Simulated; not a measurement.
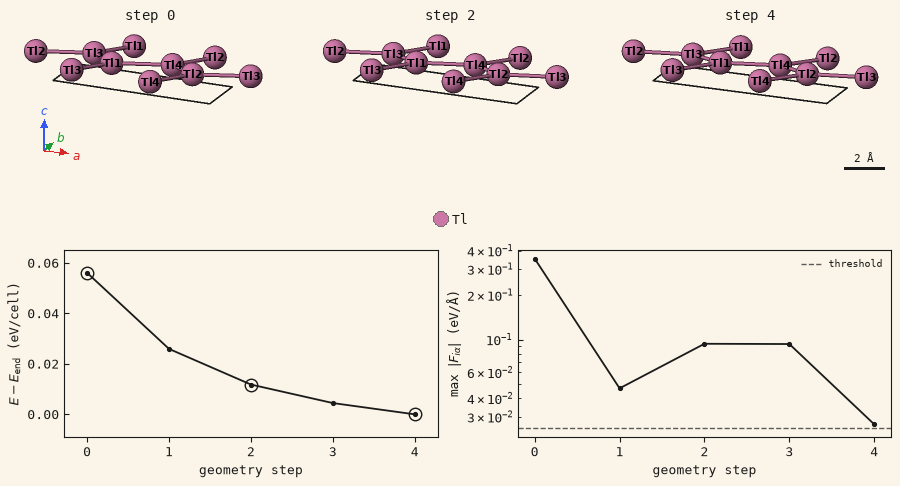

Frames of a relaxation of a free-standing layer of Tl (a generated structure, set up in P1) (coarse preliminary run), marked on the history of the run. A ball-and-stick model of the cell of the calculation, outlined in the plane, without the vacuum, seen slightly off an axis.

Method: DFT PBE, scalar-relativistic, plane waves, PAW. Settings: plane-wave cutoff 420 eV; k-point mesh 6 × 6 × 1; occupations gaussian; smearing width 0.2 eV; no spin polarisation; cell and atoms relaxed; force threshold 0.025 eV/Å; at most 60 steps.

Question: What happens along the run?

Answer: The run was cut off at its time limit before the relaxation converged, so the last structure is only a point on the way. The atom that moves furthest relative to the cell and the layer's centre is Tl1 (0.20 Å at 80° to the normal (+c side)). In the plane the drawn cell goes a 10.508 → 11.050 Å (+5.2 %), b 5.169 → 4.768 Å (−7.8 %). Some distances before and after: Tl1–Tl3 2.946 → 3.074 Å, Tl2–Tl4 2.968 → 3.058 Å, Tl2–Tl3 2.997 → 3.055 Å, Tl1–Tl4 3.119 → 3.062 Å. Bond angles that change, for instance: Tl3–Tl1–Tl3 120.2° → 101.8°, Tl2–Tl4–Tl2 117.0° → 102.7°, Tl1–Tl3–Tl2 119.7° → 130.4°. The energy falls by 56.1 meV per cell of the calculation in 4 geometry steps. The largest force component goes from 0.35 to 0.027 eV/Å. From step 0 to 2: Tl1 moves most (0.13 Å), energy −44.3 meV per cell of the calculation. From step 2 to 4: Tl3 moves most (0.07 Å), energy −11.8 meV per cell of the calculation.

| step | E − E(0), meV/atom | largest force component, eV/Å |
| --- | --- | --- |
| 0 | 0.00 | 0.3535 |
| 1 | -7.54 | 0.0468 |
| 2 | -11.07 | 0.0937 |
| 3 | -12.91 | 0.0933 |
| 4 | -14.03 | 0.0267 |

Run time: the PBE cell relaxation behind this (4 atoms in its input) was stopped at its time limit after 6.8 min of wall time on one thread of Arm Neoverse V1, with a peak memory of 1.1 GiB. The command was `dft run input.yaml --threads 1 --pin off --max-ram 2048MiB --backend cpu --events-out ev --progress --plain --runs-dir out`. The host was shared, so the time is rough. The program was a development build.
